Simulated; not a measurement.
Consider CH₃AlCl₂···H₂.

```tsv
atom	x (Å)	y (Å)	z (Å)
Al	0.0519	0.2221	0.3234
C	0.0442	0.4469	2.2518
H	-0.8782	0.0709	2.7002
H	0.8917	-0.0594	2.7199
H	0.1216	1.5091	2.5056
Cl	1.8460	0.0640	-0.7626
Cl	-1.7281	0.1916	-0.7988
H	-0.7231	-2.7371	0.5323
H	-0.0542	-2.8518	0.8438
```

Theory: RHF/def2-SVP.

What will maps of the electron density and electron localisation function show?

Answer. C–Al (1.94 Å): ρ at the midpoint is about 0.77 e/Å³; the ELF peaks at about 1 between the atoms (a shared but strongly polarised pair).
Al–Cl (2.10 Å): the density is about 0.71 e/Å³ at the midpoint; the ELF peaks at about 0.90 in the valence shell of Cl, 0.9 Å from its nucleus, and is about 0.85 at the midpoint.

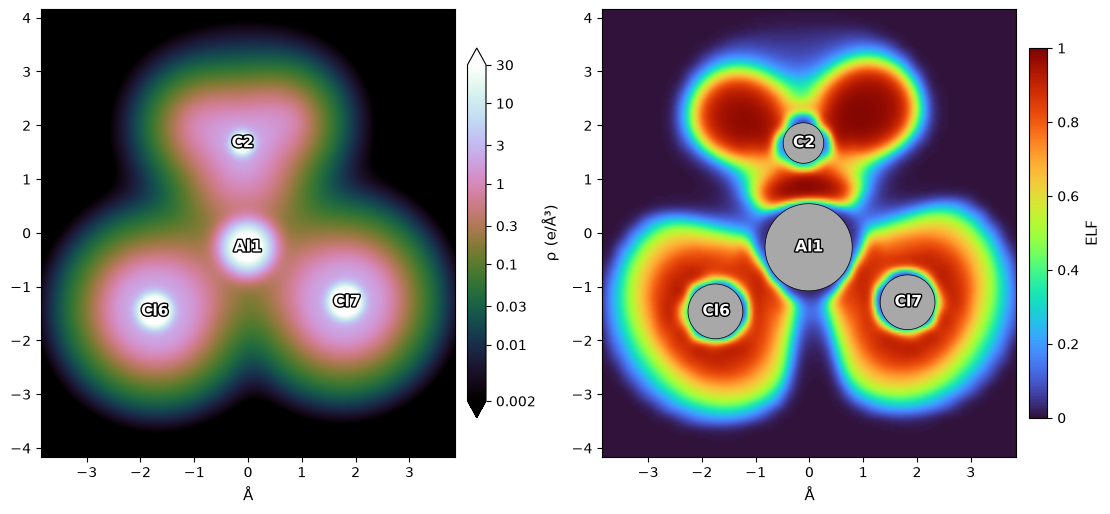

Computed electron density and electron localisation function on the plane of atoms Cl6, Al1 and Cl7, in this order. Grey discs cover the atomic cores in the ELF map. 

Cost: the run behind this (9 atoms in its input) took 47 s on one thread of Arm Neoverse V2, with a peak memory of 0.17 GiB. The host was shared, and the program was a development build.
